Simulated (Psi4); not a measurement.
Geometry relaxation of AlNH2Cl (part 1 of 2)

- system: AlNH2Cl, multiplicity 2, SMILES [NH2][Al][Cl]
- method: B3LYP/6-31G**, UKS, dispersion D4 (Psi4 1.11)

The atoms were displaced at random from an optimised geometry.

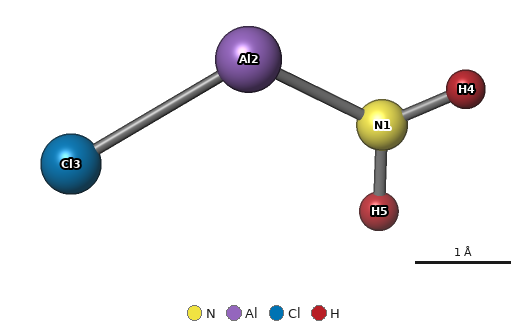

Fig. 1: The input geometry (ball-and-stick view, seen at a tilt; atoms are numbered from 1 in the order of the input). Sticks mark near contacts.

Input (alclh2n_ase.py):
```python
import numpy as np
from ase.calculators.psi4 import Psi4
from ase import Atoms
from ase.optimize import LBFGS

atoms = Atoms(['N', 'Al', 'Cl', 'H', 'H'], positions=[
    [-0.580147, 0.358358, -0.226586],
    [0.399291, -0.258002, 1.022081],
    [1.990512, -1.640320, 0.380735],
    [-1.217604, 1.088136, -0.012694],
    [-0.312904, 0.228432, -1.160162],
])
calc = Psi4(atoms=atoms, method='b3lyp-d4', basis='6-31G**', memory='1600MB', num_threads=1, charge=0, multiplicity=2, label='alclh2n', reference='uks')
atoms.calc = calc

opt = LBFGS(atoms)
done = opt.run(fmax=0.05, steps=60)
print('converged:', done)
for s, p in zip(atoms.symbols, atoms.positions):
    print(f'{s:2s} {p[0]:12.6f} {p[1]:12.6f} {p[2]:12.6f}')
```

Launch command:
```bash
python alclh2n_ase.py
```

Log:
```
gradient() will perform analytic gradient computation.

   => Loading Basis Set <=

    Name: 6-31G**
    Role: ORBITAL
    Keyword: BASIS

   => B3LYP-D4(BJ,EEQ)ATM: Empirical Dispersion <=

        a1 =       0.408680
        a2 =       4.538071
       alp =      16.000000
        s6 =       1.000000
        s8 =       2.029294
        s9 =       1.000000
        ga =       3.000000
        gc =       2.000000
        wf =       6.000000

         ---------------------------------------------------------
                                   SCF
                              UKS Reference
                        1 Threads,   1525 MiB Core
         ---------------------------------------------------------

  ==> Geometry <==

    Molecular point group: c1
    Full point group: C1

    Geometry (in Angstrom), charge = 0, multiplicity = 2:

       Center              X                  Y                   Z               Mass
    ------------   -----------------  -----------------  -----------------  -----------------
         N           -1.457737437976     1.190756676314    -0.709811787648    14.003074004430
         AL          -0.484589994627     0.433188287894     0.570405891293    26.981538530000
         CL           1.059758676050    -0.893198054813    -0.090929356197    34.968852682000
         H           -2.217347265819     1.840193261793    -0.556761656467     1.007825032230
         H           -1.325684582756     1.009280369585    -1.696790505898     1.007825032230

  Running in c1 symmetry.

  Rotational constants: A =      0.90023  B =      0.12045  C =      0.10623 [cm^-1]
  Rotational constants: A =  26988.14503  B =   3610.90094  C =   3184.80293 [MHz]
  Nuclear repulsion =  118.522019055832956

  Charge       = 0
  Multiplicity = 2
  Electrons    = 39
  Nalpha       = 20
  Nbeta        = 19

  ==> Algorithm <==

  SCF Algorithm Type is DF.
  DIIS enabled.
  MOM disabled.
  Fractional occupation disabled.
  Guess Type is SAD.
  Energy threshold   = 1.00e-08
  Density threshold  = 1.00e-08
  Integral threshold = 1.00e-12

  ==> Primary Basis <==

  Basis Set: 6-31G**
    Blend: 6-31G**
    Number of shells: 28
    Number of basis functions: 63
    Number of Cartesian functions: 63
    Spherical Harmonics?: false
    Max angular momentum: 2

  ==> DFT Potential <==

   => LibXC <=

    Version 7.1.2

   => Composite Functional: B3LYP-D4BJEEQATM <=

    B3LYP-d4bjeeqatm Hyb-GGA Exchange-Correlation Functional

    Deriv               =              1
    GGA                 =           TRUE
    Meta                =          FALSE

    Exchange Hybrid     =           TRUE
    MP2 Hybrid          =          FALSE

   => Exchange Functionals <=

    0.0800   Slater exchange
    0.7200         Becke 88

   => Exact (HF) Exchange <=

    0.2000               HF

   => Correlation Functionals <=

    0.1900   Vosko, Wilk & Nusair (VWN5_RPA)
    0.8100   Lee, Yang & Parr

   => LibXC Density Thresholds  <==

    XC_HYB_GGA_XC_B3LYP:  1.00E-15

   => Molecular Quadrature <=

    Radial Scheme          =       TREUTLER
    Pruning Scheme         =           NONE
    Nuclear Scheme         =       TREUTLER

    Blocking Scheme        =         OCTREE
    BS radius alpha        =              1
    Pruning alpha          =              1
    Radial Points          =             75
    Spherical Points       =            302
    Total Points           =         108577
    Total Blocks           =            879
    Max Points             =            256
    Max Functions          =             62
    Weights Tolerance      =       1.00E-15

   => Loading Basis Set <=

    Name: (6-31G** AUX)
    Role: JKFIT
    Keyword: DF_BASIS_SCF

  ==> Integral Setup <==

  DFHelper Memory: AOs need 0.013 GiB; user supplied 0.959 GiB.
  SCF_SUBTYPE=INCORE selected. In-core MEM_DF algorithm will be used.
  Using in-core AOs.

  ==> MemDFJK: Density-Fitted J/K Matrices <==

    J tasked:                   Yes
    K tasked:                   Yes
    wK tasked:                   No
    Memory [MiB]:               981
    Algorithm:                 Core
    Schwarz Cutoff:           1E-12
    Mask sparsity (%):       2.8723
    Fitting Condition:        1E-10

   => Auxiliary Basis Set <=

  Basis Set: (6-31G** AUX)
    Blend: CC-PVDZ-JKFIT
    Number of shells: 114
    Number of basis functions: 391
    Number of Cartesian functions: 391
    Spherical Harmonics?: false
    Max angular momentum: 3

  Cached 100.0% of DFT collocation blocks in 0.159 [GiB].

  Minimum eigenvalue in the overlap matrix is 1.0263631830E-02.
  Reciprocal condition number of the overlap matrix is 1.7346712899E-03.
    Using symmetric orthogonalization.

  ==> Pre-Iterations <==

  SCF Guess: Superposition of Atomic Densities via on-the-fly atomic UHF (no occupation information).

   -------------------------
    Irrep   Nso     Nmo
   -------------------------
     A         63      63
   -------------------------
    Total      63      63
   -------------------------

  ==> Iterations <==

                           Total Energy        Delta E     RMS |[F,P]|

   @DF-UKS iter SAD:  -758.17244346779569   -7.58172e+02   0.00000e+00
   @DF-UKS iter   1:  -758.33080488894848   -1.58361e-01   1.35502e-02 ADIIS/DIIS
   @DF-UKS iter   2:  -757.03481919539627    1.29599e+00   2.34018e-02 ADIIS/DIIS
   @DF-UKS iter   3:  -758.62905679035703   -1.59424e+00   3.09487e-03 ADIIS/DIIS
   @DF-UKS iter   4:  -758.65587278545900   -2.68160e-02   1.36676e-03 ADIIS/DIIS
   @DF-UKS iter   5:  -758.65997116631900   -4.09838e-03   3.81750e-04 ADIIS/DIIS
   @DF-UKS iter   6:  -758.66034512412705   -3.73958e-04   1.18457e-04 ADIIS/DIIS
   @DF-UKS iter   7:  -758.66038257040600   -3.74463e-05   1.76988e-05 DIIS
   @DF-UKS iter   8:  -758.66038418735184   -1.61695e-06   6.57292e-06 DIIS
   @DF-UKS iter   9:  -758.66038442335309   -2.36001e-07   1.97731e-06 DIIS
   @DF-UKS iter  10:  -758.66038446007269   -3.67196e-08   7.03965e-07 DIIS
   @DF-UKS iter  11:  -758.66038446313235   -3.05965e-09   2.23220e-07 DIIS
   @DF-UKS iter  12:  -758.66038446327423   -1.41881e-10   6.83564e-08 DIIS
   @DF-UKS iter  13:  -758.66038446329162   -1.73941e-11   1.15021e-08 DIIS
   @DF-UKS iter  14:  -758.66038446329139    2.27374e-13   4.74303e-09 DIIS
  Energy and wave function converged.

  ==> Post-Iterations <==

   Electrons on quadrature grid:
      Nalpha   =   20.0000010347 ; deviation = 1.035e-06
      Nbeta    =   19.0000010639 ; deviation = 1.064e-06
      Ntotal   =   39.0000020986 ; deviation = 2.099e-06

   @Spin Contamination Metric:   1.630807231E-03
   @S^2 Expected:                7.500000000E-01
   @S^2 Observed:                7.516308072E-01
   @S   Expected:                5.000000000E-01
   @S   Observed:                5.000000000E-01

    Orbital Energies [Eh]
    ---------------------

    Alpha Occupied:

       1A   -101.519051     2A    -56.078971     3A    -14.322279
       4A     -9.437242     5A     -7.197939     6A     -7.193182
       7A     -7.192943     8A     -4.164480     9A     -2.718719
      10A     -2.717870    11A     -2.714474    12A     -0.835884
      13A     -0.796841    14A     -0.487402    15A     -0.447008
      16A     -0.375915    17A     -0.321374    18A     -0.318136
      19A     -0.267422    20A     -0.217125

    Alpha Virtual:

      21A     -0.033777    22A      0.022966    23A      0.030429
      24A      0.116612    25A      0.129873    26A      0.151326
      27A      0.174221    28A      0.233900    29A      0.269697
      30A      0.378769    31A      0.416422    32A      0.418609
      33A      0.487542    34A      0.510362    35A      0.519439
      36A      0.567797    37A      0.617063    38A      0.675822
      39A      0.759688    40A      0.829076    41A      0.864762
      42A      0.871386    43A      0.889197    44A      0.892471
      45A      0.927548    46A      0.956800    47A      1.056474
      48A      1.120184    49A      1.247392    50A      1.469670
      51A      1.740965    52A      2.044486    53A      2.058624
      54A      2.166922    55A      2.234247    56A      2.375265
      57A      2.519930    58A      2.596425    59A      2.914820
      60A      3.261160    61A      3.392129    62A      3.873294
      63A      4.269008

    Beta Occupied:

       1A   -101.518205     2A    -56.076129     3A    -14.320397
       4A     -9.436417     5A     -7.195745     6A     -7.192710
       7A     -7.192106     8A     -4.160161     9A     -2.715817
      10A     -2.713315    11A     -2.710159    12A     -0.832693
      13A     -0.791774    14A     -0.485315    15A     -0.435379
      16A     -0.366396    17A     -0.319503    18A     -0.313982
      19A     -0.266451

    Beta Virtual:

      20A     -0.111489    21A     -0.011334    22A      0.035253
      23A      0.039764    24A      0.129591    25A      0.135831
      26A      0.158182    27A      0.184049    28A      0.247226
      29A      0.286290    30A      0.385252    31A      0.438896
      32A      0.444617    33A      0.510193    34A      0.516589
      35A      0.529176    36A      0.571877    37A      0.630033
      38A      0.681783    39A      0.761509    40A      0.835257
      41A      0.869110    42A      0.874340    43A      0.891619
      44A      0.894210    45A      0.940488    46A      0.962996
      47A      1.061158    48A      1.123759    49A      1.254376
      50A      1.470376    51A      1.744874    52A      2.046754
      53A      2.071368    54A      2.168624    55A      2.238546
      56A      2.379444    57A      2.521398    58A      2.598146
      59A      2.917619    60A      3.262917    61A      3.394251
      62A      3.877167    63A      4.271139

    Final Occupation by Irrep:
              A
    DOCC [    19 ]
    SOCC [     1 ]
    NA   [    20 ]
    NB   [    19 ]

  @DF-UKS Final Energy:  -758.66038446329139

   => Energetics <=

    Nuclear Repulsion Energy =            118.5220190558329563
    One-Electron Energy =               -1284.6131266002921620
    Two-Electron Energy =                 451.4648193158528215
    DFT Exchange-Correlation Energy =     -44.0283532493390481
    Empirical Dispersion Energy =          -0.0057429853459488
    VV10 Nonlocal Energy =                  0.0000000000000000
    Total Energy =                       -758.6603844632913933

  UHF NO Occupations:
  HONO-2 :   18  A 1.9996816
  HONO-1 :   19  A 1.9995682
  HONO-0 :   20  A 1.0000000
  LUNO+0 :   21  A 0.0004318
  LUNO+1 :   22  A 0.0003184
  LUNO+2 :   23  A 0.0000394
  LUNO+3 :   24  A 0.0000084

Computation Completed

Properties will be evaluated at   0.000000,   0.000000,   0.000000 [a0]

Properties computed using the SCF density matrix

 Multipole Moments:

 ------------------------------------------------------------------------------------
     Multipole            Electronic (a.u.)      Nuclear  (a.u.)        Total (a.u.)
 ------------------------------------------------------------------------------------

 L = 1.  Multiply by 2.5417464519 to convert [e a0] to [Debye]
 Dipole X            :          2.9817340           -3.8379702           -0.8562362
 Dipole Y            :         -2.3795375            3.0837518            0.7042143
 Dipole Z            :          2.5247831           -2.5563405           -0.0315574
 Magnitude           :                                                    1.1090780

 ------------------------------------------------------------------------------------

	total time  =          7 seconds =       0.12 minutes

         ------------------------------------------------------------
                                   SCF GRAD
         ------------------------------------------------------------

  ==> Geometry <==

    Molecular point group: c1
    Full point group: C1

    Geometry (in Angstrom), charge = 0, multiplicity = 2:

       Center              X                  Y                   Z               Mass
    ------------   -----------------  -----------------  -----------------  -----------------
         N           -1.457737437976     1.190756676314    -0.709811787648    14.003074004430
         AL          -0.484589994627     0.433188287894     0.570405891293    26.981538530000
         CL           1.059758676050    -0.893198054813    -0.090929356197    34.968852682000
         H           -2.217347265819     1.840193261793    -0.556761656467     1.007825032230
         H           -1.325684582756     1.009280369585    -1.696790505898     1.007825032230

  Nuclear repulsion =  118.522019055832985
```

Time and hardware: the Psi4 run behind this (5 atoms in its input) took 2.4 min (wall time) on one thread of Intel Xeon Platinum 8259CL (Skylake/Cascade Lake). The host was shared with other jobs, which can slow a run.
